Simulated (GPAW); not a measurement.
# InF₂: property calculation

System: InF₂, multiplicity 2, SMILES [F][In][F].
Method: r2SCAN/plane waves, UKS, scalar-relativistic datasets (GPAW 26.7.0).

The geometry comes from this level: GFN2-xTB.

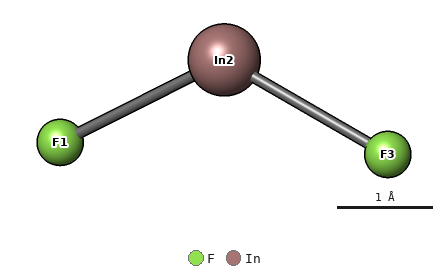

Figure 1. The structure (ball-and-stick view, seen at an oblique angle; atoms are numbered from 1 in the order of the input). Sticks mark near contacts. Bond lengths as drawn: F–In 2.12 to 2.13 Å.

## Input file (mol_sp.py)
```python
import numpy as np
from ase.io import read
from ase.units import Debye
from gpaw import GPAW, PW

atoms = read("mol.xyz")
atoms.center(vacuum=4.5)
atoms.set_initial_magnetic_moments([0.333333, 0.333333, 0.333333])

calc = GPAW(mode=PW(500),
            maxiter=100,
            occupations={"name": "fermi-dirac", "width": 0.01, "fixmagmom": True},
            xc="MGGA_X_R2SCAN+MGGA_C_R2SCAN",
            symmetry="off",
            mixer={"name": "pulay", "beta": 0.1, "nmaxold": 5, "weight": 1.0},
            txt="mol.txt")
atoms.calc = calc

energy = atoms.get_potential_energy()
print(f"Energy: {energy:.5f} eV")
forces = atoms.get_forces()
print("Forces (eV/Ang)")
for symbol, f in zip(atoms.symbols, forces):
    print(f'{symbol:2} {f[0]:9.4f} {f[1]:9.4f} {f[2]:9.4f}')
dipole = atoms.get_dipole_moment() / Debye
print(f"Dipole = {np.linalg.norm(dipole):.3f} D")
print("Moments:", atoms.get_magnetic_moments().round(3))
```

## File mol.xyz
```
3

F      0.809810     1.645580     0.611480
In    -0.520140     0.230220    -0.253860
F     -0.289660    -1.875800    -0.357620
```

Run as:
```bash
python3 mol_sp.py
```

## Output
```
Energy: -26.75786 eV
Forces (eV/Ang)
F    -1.1860   -1.2856   -0.8306
In    1.2700   -0.5455    0.6117
F     0.0272    1.8909    0.1992
Dipole = 3.110 D
Moments: [0.154 0.22  0.154]
```

## Key numbers

```csv
quantity,value
outcome,converged
energy relative to the program's reference atoms,−26.7579 eV
largest force,1.936 eV/Å
dipole moment,3.11 D
hardware,"1 thread of Intel Xeon (Granite Rapids), 12 GiB of memory available, shared host"
wall time,2.1 min
peak memory,0.76 GiB
```
